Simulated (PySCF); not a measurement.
## Electronic structure of CAlF$_{3}$O (SMILES [O+]#[C-]->[Al]([F])([F])[F]) in real space

The calculation's input:

```
{"job": {"kind": "nmr", "xc": "PBE0", "basis": {"default": "pcSseg-1", "Al": "pcSseg-2"}}, "charge": 0, "multiplicity": 1}
Al    -0.050789    -0.000624    -0.819883
C      0.112662    -0.005107     1.352137
O      0.153341     0.002086     2.470105
F      1.566575     0.015203    -1.176275
F     -0.901043     1.419595    -0.901154
F     -0.880737    -1.431152    -0.924920
```

Command:

```sh
OMP_NUM_THREADS=1 python probes_run.py task.json out
```

Geometry: PBE0-D3(BJ)/def2-SVP.

Theory: PBE0/pcSseg-1 Al:pcSseg-2, SCF density, gas phase, non-relativistic in PySCF 2.14.0.

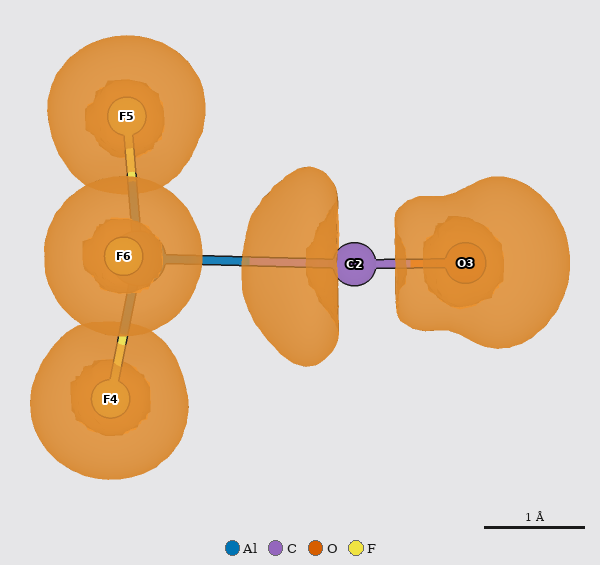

Figure 1. Isosurface of the ELF at 0.75 (orange), seen from one side. Core shells and regions of very low density are left out.

Question: Describe the localisation domains.

Answer: The ELF exceeds this value in one lobe of the valence shell of C pointing towards Al (polar bonds), one region on O in which the atom's valence shell and bonds are merged and three regions wrapped around F (the valence shell of each). Along the contacts the grid gives the following. C–O (1.12 Å): the ELF peaks at about 0.85 between the atoms (a multiple bond). Al–F (1.66 Å): the ELF peaks at about 0.85 in the valence shell of F, 0.6 Å from its nucleus, and is about 0.30 at the midpoint.

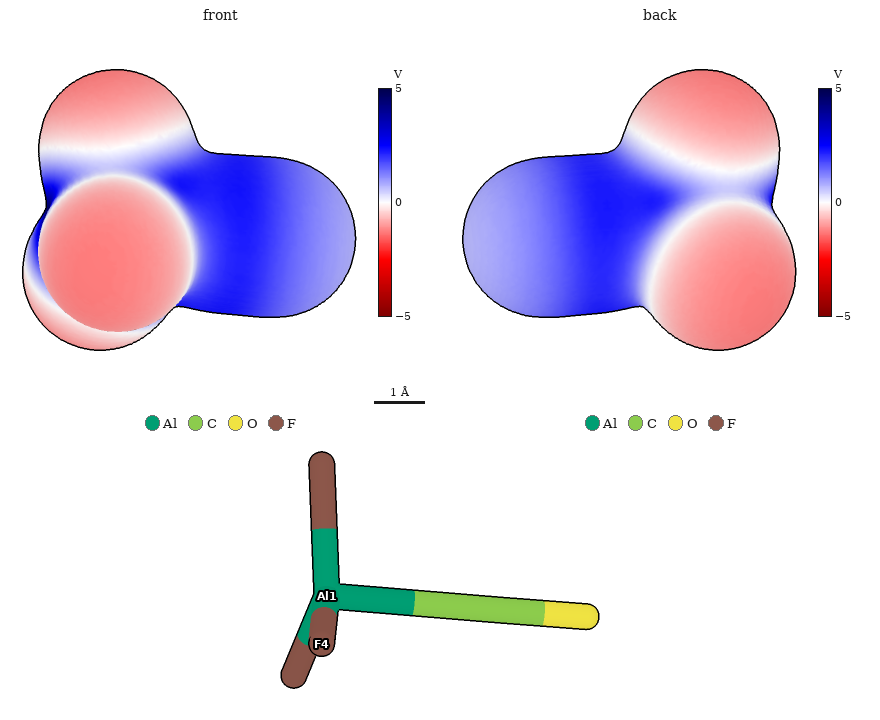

Figure 2. The electrostatic potential painted on the density surface at 0.002 e/bohr³, seen from the front and from behind; red is negative and blue positive. The bare structure is drawn below in the same view.

Question: Which sites attract a positive test charge, and which a negative one?

Answer: A positive charge is drawn to the negative regions and a negative charge to the positive ones. The most negative region (about −1.3 V) lies over F4, F5 and F6, the most positive (about +4.5 V) over Al1.

Question: How polar is the molecule by this calculation?

Answer: Its dipole moment is 3.17 D.

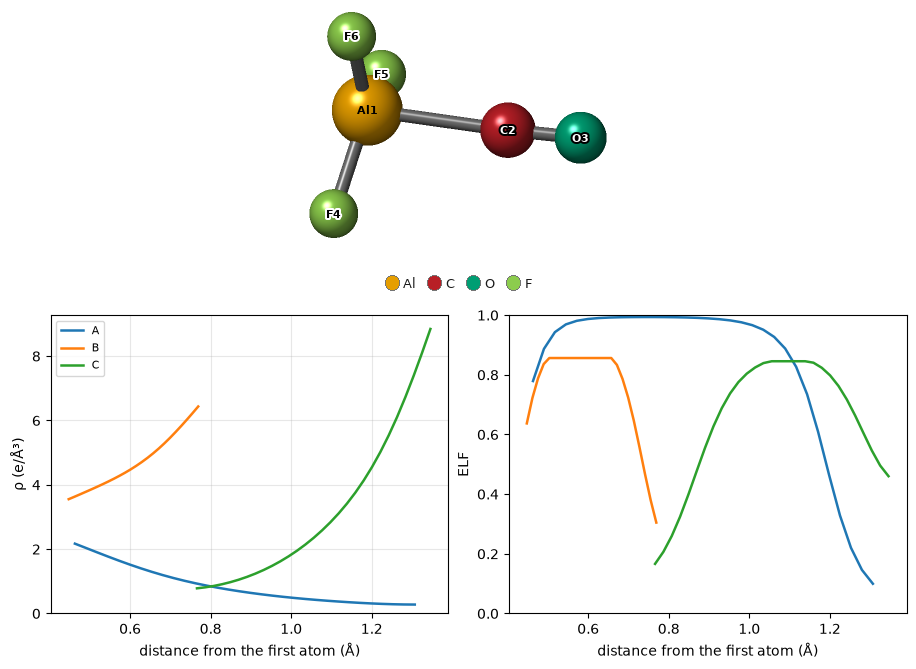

Figure 3. Electron density and ELF along straight lines between neighbouring atoms. The curves leave out the atomic cores. The structure is drawn too.

Question: Which curve belongs to which contact (Al–F, C–Al and C–O)? The first atom named is at distance zero.

Answer: Curve A: C–Al (2.18 Å): the density is about 0.4 e/Å³ at the midpoint; the ELF peaks at about 1 in the valence shell of C, 0.7 Å from its nucleus, and is about 0.90 at the midpoint. Curve B: C–O (1.12 Å): ρ is about 4.2 e/Å³ halfway; the ELF peaks at about 0.85 between the atoms; a short, multiple covalent bond. Curve C: Al–F (1.66 Å): ρ at the midpoint is about 0.91 e/Å³; the ELF peaks at about 0.85 in the valence shell of F, 0.6 Å from its nucleus, and is about 0.30 at the midpoint.

Run time: the PBE0/pcSseg-1 Al:pcSseg-2 NMR shielding run behind this (6 atoms in its input) needed 12 s of wall time on one thread (processor not recorded).
